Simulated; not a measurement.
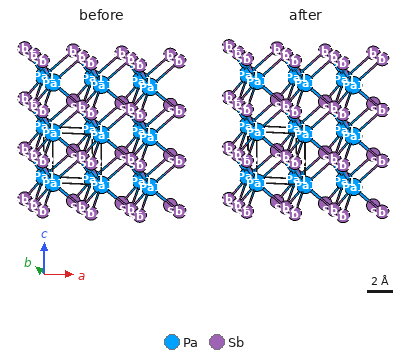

The structure of a crystal of PaSb (built on the WC type) (coarse preliminary run) before (left) and after (right) a relaxation, at one scale.

A ball-and-stick model of the cell of the calculation, repeated 2 × 1 × 2 with one cell outlined, seen slightly off an axis.

Case: volume 30.384 Å^3/atom.

Method: DFT PBEsol, scalar-relativistic, plane waves, PAW.

The input:
```yaml
crystal:
  lattice:
    - [4.1561647049, 0.0, 0.0]
    - [-2.0780823524, 3.5993442167, 0.0]
    - [0.0, 0.0, 4.0621944402]
  atoms:
    - { symbol: Pa, position: [0.0, 0.0, 0.0], spin: 1.16 }
    - { symbol: Sb, position: [0.6666666667, 0.3333333333, 0.5] }
basis:
  ecutwfc: 420
  ecutrho_ratio: 4
kpoints:
  mp_grid: { grid: [6, 6, 4] }
hamiltonian:
  xc: pbesol
scf:
  occupations: { method: gaussian, width: 0.05 }
output:
  forces: true
  stress: true
  eigenvalues: true
  populations: true
magnetization:
  spin_polarized: true
relax:
  f_tol: 0.04
  max_steps: 40
  cell: { stress_tol: 0.4, fix: [volume] }
```

Command:
```bash
dft run input.yaml --threads 4 --pin off --max-ram 4096MiB --backend cpu --events-out ev --progress --plain --runs-dir out
```

### Describe what moved and what it gained.

Over 1 accepted move (2 points after the start) the energy falls by 1.7 meV per atom. All forces vanish by symmetry, so only the cell relaxes. Pressure: −4.34 GPa at the start and −4.81 GPa at the end. At 1 point the geometry stayed and the basis and grid were re-selected for the new cell (energy shift of less than 0.05 meV per atom at most each time). The atoms keep their places relative to the cell (all moves are under 0.005 Å). The drawn cell changes at constant volume: a = b 4.156 → 4.122 Å (−0.8 %), c 4.062 → 4.130 Å (+1.7 %). Near-neighbour distances that change, for instance: Pa1–Sb2 3.144 → 3.151 Å. The space group stays P-6m2 (No. 187). The run took 14 s on 4 threads of Intel(R) Xeon(R) Platinum 8259CL CPU @ 2.50GHz (Skylake/Cascade Lake) (shared host), peak memory 0.5 GiB.

Limits of the set-up: the k-point mesh is coarse for a cell with partly filled bands.
